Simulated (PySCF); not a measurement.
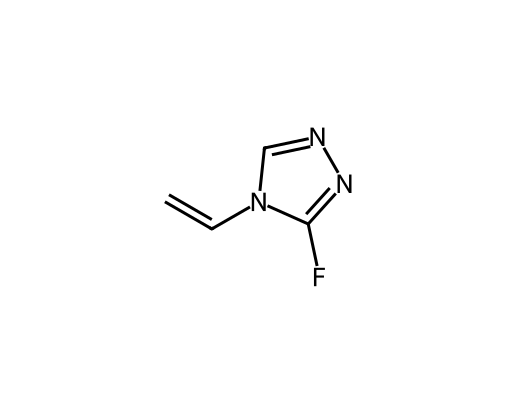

Simulated data, not a measurement (program: PySCF).

Transcribe the drawing into SMILES.

C=Cn1cnnc1F

What is the molecular formula?

C4H4FN3.

An optimisation with GFN2-xTB gave a structure of which point group?

Cs. Other conformers may differ.

Time and hardware: the TDDFT B3LYP/def2-SVPD run behind this (12 atoms in its input) took 82 s of wall time on one thread (processor not recorded).
